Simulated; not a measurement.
Geometry relaxation, with input and output: Al$_{18}$HCl (part 1 of 3)

The run: geometry relaxation of Al$_{18}$HCl (slab, 20 atoms in the cell). Method and program: DFT PBE-D3(BJ), scalar-relativistic, plane waves, PAW, no spin polarisation.

The input holds or restrains some coordinates. It belongs to a series of runs on one base structure; here: end point B relaxed. Figures and captions count atoms from 1; the log counts them from 0 in places.

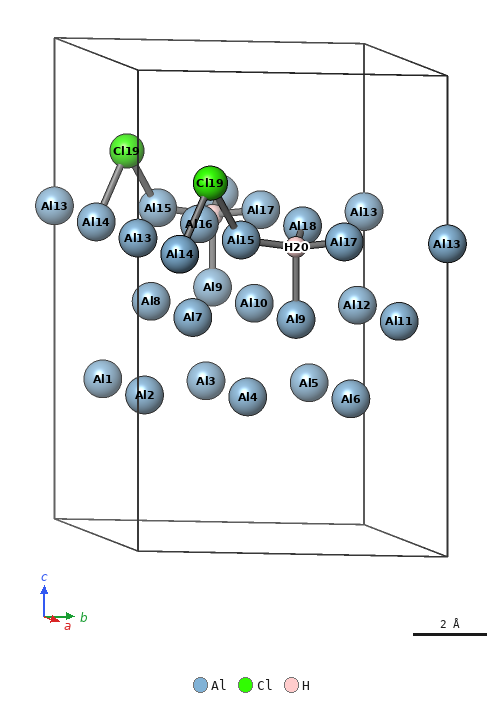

Fig. 1: The starting structure (ball-and-stick view of the cell of the calculation, with the vacuum cut short, seen slightly off an axis; atoms are numbered from 1 in the order of the input). An atom can appear more than once, as a periodic image.

Input:
```yaml
crystal:
  lattice:
    - [5.727565, 0.0, 0.0]
    - [4.295674, 7.440325, 0.0]
    - [0.0, 0.0, 15.676537]
  atoms:
    - { symbol: Al, position: [0.16666666, 0.11111111, 0.0637896] }
    - { symbol: Al, position: [0.66666665, 0.11111111, 0.0637896] }
    - { symbol: Al, position: [0.16666664, 0.44444445, 0.0637896] }
    - { symbol: Al, position: [0.66666663, 0.44444445, 0.0637896] }
    - { symbol: Al, position: [0.16666662, 0.77777779, 0.0637896] }
    - { symbol: Al, position: [0.66666661, 0.77777779, 0.0637896] }
    - { symbol: Al, position: [-0.16666668, 0.22222223, 0.21294681] }
    - { symbol: Al, position: [0.33333332, 0.22222223, 0.21294681] }
    - { symbol: Al, position: [-0.1666667, 0.55555556, 0.21294681] }
    - { symbol: Al, position: [0.33333329, 0.55555556, 0.21294681] }
    - { symbol: Al, position: [-0.16666672, 0.8888889, 0.21294681] }
    - { symbol: Al, position: [0.33333327, 0.8888889, 0.21294681] }
    - { symbol: Al, position: [0.0, 0.0, 0.36210403] }
    - { symbol: Al, position: [0.49999999, 0.0, 0.36210403] }
    - { symbol: Al, position: [-2.0e-08, 0.33333334, 0.36210403] }
    - { symbol: Al, position: [0.49999997, 0.33333334, 0.36210403] }
    - { symbol: Al, position: [-4.0e-08, 0.66666668, 0.36210403] }
    - { symbol: Al, position: [0.49999995, 0.66666668, 0.36210403] }
    - { symbol: Cl, position: [0.24999999, 0.16666667, 0.47628741] }
    - { symbol: H, position: [-0.1666667, 0.55555556, 0.34232925] }
basis:
  ecutwfc: 420.0
kpoints:
  mp_grid: { grid: [3, 2, 1] }
hamiltonian:
  xc: pbe
  dispersion: d3bj
scf:
  occupations: { method: gaussian, width: 0.15 }
  lower_state_search: "off"
relax:
  f_tol: 0.03
  max_steps: 60
  adjacent_minimum: "off"
  constraints: [{ sites: [0, 1, 2, 3, 4, 5] }]
output:
  write_density: true
  write_potential: true
  elf: true
  volumetric_format: npy
```

Launched with:
```bash
dft run input.yaml --threads 1 --pin off --max-ram 3072MiB --backend cpu --events-out ev --progress --plain --runs-dir out
```

What the program printed:
```
Engine: dft, aarch64-unknown-linux-gnu
Pseudopotentials: kind: paw
Pseudopotential: Al, paw, valence charge 3, recommended cutoff 420 eV (normal), Al.paw
Pseudopotential: Cl, paw, valence charge 7, recommended cutoff 420 eV (normal), Cl.paw
Pseudopotential: H, paw, valence charge 1, recommended cutoff 420 eV (normal), H.paw
Functional definition: PBE
  parameter kappa = 0.804
  parameter beta = 0.06672455060314922
  exchange = pbe_x(kappa = kappa, mu = beta*pi^2/3)
  correlation = pbe_c(beta = beta)
Crystal: 20 atoms, lattice volume = 668.055 Å³
Basis set: ecut = 420 eV, 13083 PW (Γ), exchange–correlation on 80×120×216 points (8 copies of the dense FFT grid, shifted against one another)
Bands: 51, of which v1, the nominal top of the filled ones, is band 31 counted from 1 (30 counted from 0)
Symmetry: 1 space group operations
Space group: P1 (ITA 1), of the structure as read, at distance tolerance 8.7e-5 Å
k-points: 4 of 6 (time reversal used)
Non-local potential: Al, projectors of the file, l = 0: 2, l = 1: 2, l = 2: 1
Non-local potential: Cl, projectors of the file, l = 0: 2, l = 1: 2, l = 2: 2
Non-local potential: H, projectors of the file, l = 0: 2, l = 1: 1
PAW form: soft (Blöchl's): semilocal exchange-correlation on the pseudo side does not see the compensation charge
PAW one-centre angular grid: Al, 110 points (default); XC on 64 Gauss nodes
PAW one-centre angular grid: Cl, 110 points (default); XC on 64 Gauss nodes
PAW one-centre angular grid: H, 110 points (default); XC on 64 Gauss nodes
Initial density: superposition of atomic densities (neutral atoms: chi_scale 0, normalization atom), corrected by the library's trained network
Initial wavefunctions: pseudopotential atomic-orbital guess
Functional: x = pbe(κ = 0.804, μ = 0.2195149727645171), c = pbe(β = 0.06672455060314922)
SCF iter   1: F=—  HF=-10771.306238 eV  |F-HF|=—  |Δ(HF+E_count)|=         —  Δρ=3.02e-3  dr2=5.12e-1  ethr=1.77e-3  ⟨swp⟩=14.8  Hψ=1413  notcnv=0
preconditioner: auto → LDOS  [metal: Δε(μ)=0.071 eV  Ē_g=6.557 eV  σ=0.150 eV  W_gap=0.25  n_scr=70 (ndim 8)  ℏωp=11.1 eV  f_vac=0.375  D(μ)=9.98/eV (n_scr^D=52)  β→1.0]
SCF iter   2: F=—  HF=-10771.250262 eV  |F-HF|=—  |Δ(HF+E_count)|=   5.60e-2  Δρ=1.37e-3  dr2=2.74e-2  ethr=8.25e-4  ⟨swp⟩=1.5  Hψ=275  notcnv=0  defer=12
SCF iter   3: F=—  HF=-10771.249299 eV  |F-HF|=—  |Δ(HF+E_count)|=   9.63e-4  Δρ=4.66e-4  dr2=1.09e-2  ethr=4.42e-5  ⟨swp⟩=2.0  Hψ=279  notcnv=0  defer=12
SCF iter   4: F=—  HF=-10771.248680 eV  |F-HF|=—  |Δ(HF+E_count)|=   6.19e-4  Δρ=1.86e-4  dr2=1.73e-3  ethr=1.76e-5  ⟨swp⟩=2.0  Hψ=249  notcnv=0  defer=9
SCF iter   5: F=—  HF=-10771.248511 eV  |F-HF|=—  |Δ(HF+E_count)|=   1.69e-4  Δρ=5.91e-5  dr2=1.34e-4  ethr=2.79e-6  ⟨swp⟩=2.2  Hψ=280  notcnv=0  defer=8
SCF iter   6: F=-10771.248496 eV  HF=-10771.248504 eV  |F-HF|=8.34e-6  |Δ(HF+E_count)|=   6.58e-6  Δρ=2.00e-5  dr2=1.12e-5  ethr=3.63e-8  ⟨swp⟩=11.0  Hψ=1681  notcnv=0
SCF 1 converged in 6 iterations: F = -10771.248496 eV  dr2 = 1.12e-5
  greatest PAW one-centre occupation: 0.914 electrons in one spin orbital (limit 2), on the Cl atom at site 18 (counted from 0), in its partial waves of l = 0
relax step   1: F+E_penalty+E_count = -10771.24849589 eV  Δ(F+E_penalty+E_count) = +0.000e0 eV  max|allowed force component| = 1.820e0 eV/Å  Δτ_max = 0.0000 Å  (6 SCF iters, dr2 threshold 2.25e-5 eV, accepted)
Initial density: handed on by an earlier stage of this run
Initial wavefunctions: those handed on with the density
iter 1 solved again at ethr=3.80e-4 eV; its pass at ethr=3.10e-3 eV (dr2=2.36e-1 eV) is discarded
SCF iter   1: F=—  HF=-10771.852469 eV  |F-HF|=—  |Δ(HF+E_count)|=         —  Δρ=3.65e-3  dr2=2.38e-1  ethr=3.80e-4  ⟨swp⟩=1.2  Hψ=828  notcnv=0  defer=43
preconditioner: auto → LDOS  [metal: Δε(μ)=0.066 eV  Ē_g=6.512 eV  σ=0.150 eV  W_gap=0.24  n_scr=70 (ndim 8)  ℏωp=11.1 eV  f_vac=0.377  D(μ)=10.49/eV (n_scr^D=52)  β→1.0]
SCF iter   2: F=—  HF=-10771.809719 eV  |F-HF|=—  |Δ(HF+E_count)|=   4.28e-2  Δρ=2.17e-3  dr2=8.61e-2  ethr=3.80e-4  ⟨swp⟩=2.0  Hψ=283  notcnv=0  defer=43
SCF iter   3: F=—  HF=-10771.794137 eV  |F-HF|=—  |Δ(HF+E_count)|=   1.56e-2  Δρ=6.59e-4  dr2=9.59e-3  ethr=1.39e-4  ⟨swp⟩=2.0  Hψ=328  notcnv=0  defer=43
SCF iter   4: F=—  HF=-10771.792294 eV  |F-HF|=—  |Δ(HF+E_count)|=   1.84e-3  Δρ=2.72e-4  dr2=1.43e-3  ethr=1.55e-5  ⟨swp⟩=2.0  Hψ=273  notcnv=0  defer=43
SCF iter   5: F=—  HF=-10771.791980 eV  |F-HF|=—  |Δ(HF+E_count)|=   3.14e-4  Δρ=9.21e-5  dr2=2.09e-4  ethr=2.31e-6  ⟨swp⟩=2.0  Hψ=286  notcnv=0  defer=43
SCF iter   6: F=-10771.791930 eV  HF=-10771.791950 eV  |F-HF|=2.07e-5  |Δ(HF+E_count)|=   2.97e-5  Δρ=3.27e-5  dr2=2.62e-5  ethr=1.61e-7  ⟨swp⟩=11.5  Hψ=1801  notcnv=0
SCF 2 converged in 6 iterations: F = -10771.791930 eV  dr2 = 2.62e-5
  greatest PAW one-centre occupation: 0.912 electrons in one spin orbital (limit 2), on the Cl atom at site 18 (counted from 0), in its partial waves of l = 0
relax step   2: F+E_penalty+E_count = -10771.79192955 eV  Δ(F+E_penalty+E_count) = -5.434e-1 eV  max|allowed force component| = 6.256e-1 eV/Å  Δτ_max = 0.1980 Å  (6 SCF iters, dr2 threshold 1.00e-4 eV, accepted)
SCF iter   1: F=—  HF=-10771.887625 eV  |F-HF|=—  |Δ(HF+E_count)|=         —  Δρ=2.24e-3  dr2=4.48e-2  ethr=1.07e-3  ⟨swp⟩=3.2  Hψ=456  notcnv=0  defer=47
preconditioner: auto → LDOS  [metal: Δε(μ)=0.055 eV  Ē_g=6.499 eV  σ=0.150 eV  W_gap=0.20  n_scr=70 (ndim 8)  ℏωp=11.1 eV  f_vac=0.377  D(μ)=10.97/eV (n_scr^D=58)  β→1.0]
SCF iter   2: F=—  HF=-10771.878265 eV  |F-HF|=—  |Δ(HF+E_count)|=   9.36e-3  Δρ=8.24e-4  dr2=1.77e-2  ethr=7.22e-5  ⟨swp⟩=2.0  Hψ=356  notcnv=0  defer=47
SCF iter   3: F=—  HF=-10771.876267 eV  |F-HF|=—  |Δ(HF+E_count)|=   2.00e-3  Δρ=3.31e-4  dr2=1.78e-3  ethr=2.86e-5  ⟨swp⟩=2.0  Hψ=278  notcnv=0  defer=47
SCF iter   4: F=—  HF=-10771.875896 eV  |F-HF|=—  |Δ(HF+E_count)|=   3.71e-4  Δρ=1.16e-4  dr2=3.42e-4  ethr=2.87e-6  ⟨swp⟩=2.0  Hψ=287  notcnv=0  defer=47
SCF iter   5: F=—  HF=-10771.875844 eV  |F-HF|=—  |Δ(HF+E_count)|=   5.18e-5  Δρ=3.84e-5  dr2=5.56e-5  ethr=5.52e-7  ⟨swp⟩=2.2  Hψ=272  notcnv=0  defer=47
SCF iter   6: F=-10771.875836 eV  HF=-10771.875837 eV  |F-HF|=1.04e-6  |Δ(HF+E_count)|=   7.38e-6  Δρ=9.61e-6  dr2=1.67e-6  ethr=3.94e-8  ⟨swp⟩=12.8  Hψ=1616  notcnv=0
SCF 3 converged in 6 iterations: F = -10771.875836 eV  dr2 = 1.67e-6
  Residual-converged pass: ⟨swp⟩=1.0  Hψ=220  notcnv=0  max |occ|·‖R‖ = 6.9e-9 eV (tolerance 1.0e-8 eV)  dr2=1.67e-6  dr2_onsite=1.38e-8  max |Δocc| = 5.7e-11
relax step   3: F+E_penalty+E_count = -10771.87583575 eV  Δ(F+E_penalty+E_count) = -8.391e-2 eV  max|allowed force component| = 2.232e-1 eV/Å  Δτ_max = 0.0895 Å  (6 SCF iters, dr2 threshold 2.45e-5 eV, accepted)
[...]
preconditioner: auto → LDOS  [metal: Δε(μ)=0.044 eV  Ē_g=6.467 eV  σ=0.150 eV  W_gap=0.17  n_scr=70 (ndim 8)  ℏωp=11.1 eV  f_vac=0.374  D(μ)=11.53/eV (n_scr^D=66)  β→1.0]
  greatest PAW one-centre occupation: 0.911 electrons in one spin orbital (limit 2), on the Cl atom at site 18 (counted from 0), in its partial waves of l = 0
relax step   4: F+E_penalty+E_count = -10771.90058199 eV  Δ(F+E_penalty+E_count) = -2.475e-2 eV  max|allowed force component| = 9.981e-2 eV/Å  Δτ_max = 0.1762 Å  (7 SCF iters, dr2 threshold 5.89e-6 eV, accepted)
preconditioner: auto → LDOS  [metal: Δε(μ)=0.053 eV  Ē_g=6.443 eV  σ=0.150 eV  W_gap=0.20  n_scr=70 (ndim 8)  ℏωp=11.1 eV  f_vac=0.372  D(μ)=11.55/eV (n_scr^D=66)  β→1.0]
relax step   5: F+E_penalty+E_count = -10771.91197219 eV  Δ(F+E_penalty+E_count) = -1.139e-2 eV  max|allowed force component| = 7.171e-2 eV/Å  Δτ_max = 0.0889 Å  (7 SCF iters, dr2 threshold 1.27e-6 eV, accepted)
preconditioner: auto → LDOS  [metal: Δε(μ)=0.056 eV  Ē_g=6.415 eV  σ=0.150 eV  W_gap=0.20  n_scr=70 (ndim 8)  ℏωp=11.1 eV  f_vac=0.369  D(μ)=10.34/eV (n_scr^D=52)  β→1.0]
relax step   6: F+E_penalty+E_count = -10771.89297336 eV  Δ(F+E_penalty+E_count) = +1.900e-2 eV  max|allowed force component| = 2.064e-1 eV/Å  Δτ_max = 0.2000 Å  (7 SCF iters, dr2 threshold 1.03e-6 eV, rejected (line search))
preconditioner: auto → LDOS  [metal: Δε(μ)=0.067 eV  Ē_g=6.429 eV  σ=0.150 eV  W_gap=0.25  n_scr=70 (ndim 8)  ℏωp=11.1 eV  f_vac=0.371  D(μ)=11.51/eV (n_scr^D=66)  β→1.0]
relax step   7: F+E_penalty+E_count = -10771.92469804 eV  Δ(F+E_penalty+E_count) = -1.273e-2 eV  max|allowed force component| = 5.947e-2 eV/Å  Δτ_max = 0.0966 Å  (8 SCF iters, accepted)
preconditioner: auto → LDOS  [metal: Δε(μ)=0.081 eV  Ē_g=6.424 eV  σ=0.150 eV  W_gap=0.30  n_scr=70 (ndim 8)  ℏωp=11.1 eV  f_vac=0.371  D(μ)=11.47/eV (n_scr^D=66)  β→1.0]
relax step   8: F+E_penalty+E_count = -10771.92780092 eV  Δ(F+E_penalty+E_count) = -3.103e-3 eV  max|allowed force component| = 8.171e-2 eV/Å  Δτ_max = 0.0459 Å  (6 SCF iters, dr2 threshold 1.83e-6 eV, accepted)
preconditioner: auto → LDOS  [metal: Δε(μ)=0.123 eV  Ē_g=6.430 eV  σ=0.150 eV  W_gap=0.43  n_scr=70 (ndim 8)  ℏωp=11.1 eV  f_vac=0.370  D(μ)=11.06/eV (n_scr^D=58)  β→1.0]
relax step   9: F+E_penalty+E_count = -10771.93208553 eV  Δ(F+E_penalty+E_count) = -4.285e-3 eV  max|allowed force component| = 7.828e-2 eV/Å  Δτ_max = 0.1495 Å  (6 SCF iters, dr2 threshold 4.59e-6 eV, accepted)
preconditioner: auto → LDOS  [metal: Δε(μ)=0.109 eV  Ē_g=6.430 eV  σ=0.150 eV  W_gap=0.39  n_scr=70 (ndim 8)  ℏωp=11.1 eV  f_vac=0.371  D(μ)=11.16/eV (n_scr^D=62)  β→1.0]
relax step  10: F+E_penalty+E_count = -10771.93581604 eV  Δ(F+E_penalty+E_count) = -3.731e-3 eV  max|allowed force component| = 4.856e-2 eV/Å  Δτ_max = 0.0454 Å  (6 SCF iters, dr2 threshold 5.63e-6 eV, accepted)
preconditioner: auto → LDOS  [metal: Δε(μ)=0.108 eV  Ē_g=6.430 eV  σ=0.150 eV  W_gap=0.39  n_scr=70 (ndim 8)  ℏωp=11.1 eV  f_vac=0.371  D(μ)=10.95/eV (n_scr^D=58)  β→1.0]
relax step  11: F+E_penalty+E_count = -10771.93768547 eV  Δ(F+E_penalty+E_count) = -1.869e-3 eV  max|allowed force component| = 1.712e-2 eV/Å  Δτ_max = 0.0322 Å  (6 SCF iters, dr2 threshold 9.07e-7 eV, accepted)
preconditioner: auto → LDOS  [metal: Δε(μ)=0.109 eV  Ē_g=6.430 eV  σ=0.150 eV  W_gap=0.39  n_scr=70 (ndim 8)  ℏωp=11.1 eV  f_vac=0.371  D(μ)=10.95/eV (n_scr^D=58)  β→1.0]
relax step  12: F+E_penalty+E_count = -10771.93768551 eV  Δ(F+E_penalty+E_count) = -4.003e-8 eV  max|allowed force component| = 1.713e-2 eV/Å  Δτ_max = 0.0000 Å  (2 SCF iters, accepted)
preconditioner: auto → LDOS  [metal: Δε(μ)=0.123 eV  Ē_g=6.429 eV  σ=0.150 eV  W_gap=0.43  n_scr=70 (ndim 8)  ℏωp=11.1 eV  f_vac=0.371  D(μ)=10.75/eV (n_scr^D=54)  β→1.0]
relax step  13: F+E_penalty+E_count = -10771.93922506 eV  Δ(F+E_penalty+E_count) = -1.540e-3 eV  max|allowed force component| = 4.189e-2 eV/Å  Δτ_max = 0.0945 Å  (7 SCF iters, accepted)
preconditioner: auto → LDOS  [metal: Δε(μ)=0.139 eV  Ē_g=6.417 eV  σ=0.150 eV  W_gap=0.49  n_scr=70 (ndim 8)  ℏωp=11.1 eV  f_vac=0.370  D(μ)=10.54/eV (n_scr^D=54)  β→1.0]
relax step  14: F+E_penalty+E_count = -10771.94118231 eV  Δ(F+E_penalty+E_count) = -1.957e-3 eV  max|allowed force component| = 5.621e-2 eV/Å  Δτ_max = 0.0946 Å  (6 SCF iters, dr2 threshold 1.75e-6 eV, accepted)
preconditioner: auto → LDOS  [metal: Δε(μ)=0.143 eV  Ē_g=6.406 eV  σ=0.150 eV  W_gap=0.49  n_scr=70 (ndim 8)  ℏωp=11.1 eV  f_vac=0.369  D(μ)=10.47/eV (n_scr^D=52)  β→1.0]
relax step  15: F+E_penalty+E_count = -10771.94326469 eV  Δ(F+E_penalty+E_count) = -2.082e-3 eV  max|allowed force component| = 7.440e-2 eV/Å  Δτ_max = 0.0977 Å  (6 SCF iters, dr2 threshold 3.16e-6 eV, accepted)
preconditioner: auto → LDOS  [metal: Δε(μ)=0.142 eV  Ē_g=6.399 eV  σ=0.150 eV  W_gap=0.49  n_scr=70 (ndim 8)  ℏωp=11.1 eV  f_vac=0.369  D(μ)=10.47/eV (n_scr^D=52)  β→1.0]
relax step  16: F+E_penalty+E_count = -10771.94527483 eV  Δ(F+E_penalty+E_count) = -2.010e-3 eV  max|allowed force component| = 7.679e-2 eV/Å  Δτ_max = 0.0411 Å  (5 SCF iters, dr2 threshold 5.53e-6 eV, accepted)
preconditioner: auto → LDOS  [insulator: Δε(μ)=0.150 eV  Ē_g=6.400 eV  σ=0.150 eV  W_gap=0.51  n_scr=70 (ndim 8)  ℏωp=11.1 eV  f_vac=0.368  D(μ)=10.32/eV (n_scr^D=52)  ε∞_Penn≈4.0  β→1.0]
relax step  17: F+E_penalty+E_count = -10771.94637596 eV  Δ(F+E_penalty+E_count) = -1.101e-3 eV  max|allowed force component| = 1.194e-1 eV/Å  Δτ_max = 0.1320 Å  (6 SCF iters, dr2 threshold 5.90e-6 eV, accepted)
preconditioner: auto → LDOS  [metal: Δε(μ)=0.143 eV  Ē_g=6.383 eV  σ=0.150 eV  W_gap=0.48  n_scr=70 (ndim 8)  ℏωp=11.1 eV  f_vac=0.366  D(μ)=10.47/eV (n_scr^D=52)  β→1.0]
  greatest PAW one-centre occupation: 0.910 electrons in one spin orbital (limit 2), on the Cl atom at site 18 (counted from 0), in its partial waves of l = 0
relax step  18: F+E_penalty+E_count = -10771.95654303 eV  Δ(F+E_penalty+E_count) = -1.017e-2 eV  max|allowed force component| = 1.172e-1 eV/Å  Δτ_max = 0.1990 Å  (6 SCF iters, dr2 threshold 1.43e-5 eV, accepted)
preconditioner: auto → LDOS  [metal: Δε(μ)=0.115 eV  Ē_g=6.352 eV  σ=0.150 eV  W_gap=0.39  n_scr=70 (ndim 8)  ℏωp=11.1 eV  f_vac=0.363  D(μ)=11.19/eV (n_scr^D=62)  β→1.0]
relax step  19: F+E_penalty+E_count = -10771.96862342 eV  Δ(F+E_penalty+E_count) = -1.208e-2 eV  max|allowed force component| = 1.720e-1 eV/Å  Δτ_max = 0.1956 Å  (6 SCF iters, dr2 threshold 1.32e-5 eV, accepted)
preconditioner: auto → LDOS  [metal: Δε(μ)=0.041 eV  Ē_g=6.341 eV  σ=0.150 eV  W_gap=0.15  n_scr=70 (ndim 8)  ℏωp=11.1 eV  f_vac=0.362  D(μ)=12.65/eV (n_scr^D=72)  β→1.0]
  Residual-converged pass: ⟨swp⟩=1.0  Hψ=220  notcnv=0  max |occ|·‖R‖ = 7.0e-9 eV (tolerance 1.0e-8 eV)  dr2=9.46e-6  dr2_onsite=9.92e-8  max |Δocc| = 1.3e-10
relax step  20: F+E_penalty+E_count = -10771.95144269 eV  Δ(F+E_penalty+E_count) = +1.718e-2 eV  max|allowed force component| = 1.575e-1 eV/Å  Δτ_max = 0.0950 Å  (6 SCF iters, dr2 threshold 2.85e-5 eV, rejected (line search))
preconditioner: auto → LDOS  [metal: Δε(μ)=0.116 eV  Ē_g=6.334 eV  σ=0.150 eV  W_gap=0.39  n_scr=70 (ndim 8)  ℏωp=11.1 eV  f_vac=0.362  D(μ)=11.27/eV (n_scr^D=66)  β→1.0]
```

Run time: the PBE-D3(BJ) relaxation behind this (20 atoms in its input) took 4.7 min (wall time) on one thread of Arm Neoverse V2, with a peak memory of 0.66 GiB. The host was shared with other jobs. The program was a development build.
